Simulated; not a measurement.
```sh
dft run in.yaml --threads 2 --pin off --events-out ev --progress --plain --max-ram 4352MiB
```

```yaml
crystal:
  periodic: [false, false, false]
  atoms:
    - {symbol: C, position_ang: [-0.152253, -0.466359, 0.480365]}
    - {symbol: Si, position_ang: [-0.147937, 1.107989, -0.184513]}
    - {symbol: H, position_ang: [-0.155371, -1.464431, 0.902975]}
    - {symbol: H, position_ang: [-1.480675, 1.621217, -0.550534]}
    - {symbol: H, position_ang: [1.187586, 1.722445, -0.295581]}
basis:
  gaussian: {orbitals: def2-TZVPP}
total_charge: 1
hamiltonian: {xc: pbe, dispersion: d4}
```

Work out the structure from the coordinates.

Formula CH₃Si⁺. This geometry has C2v symmetry. All atoms lie on one plane. Coordination: 1 C linear; 1 Si trigonal planar.

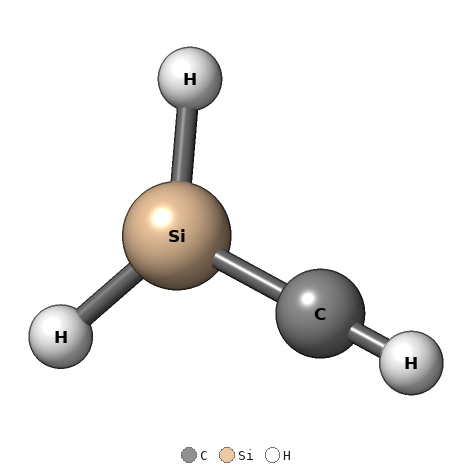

Cost: the PBE-D4/def2-TZVPP run behind this (5 atoms in its input) took 0.7 s (wall time) on 2 threads of Intel Xeon at 2.6 GHz. The host was shared, so the time is rough. The program was a development build.
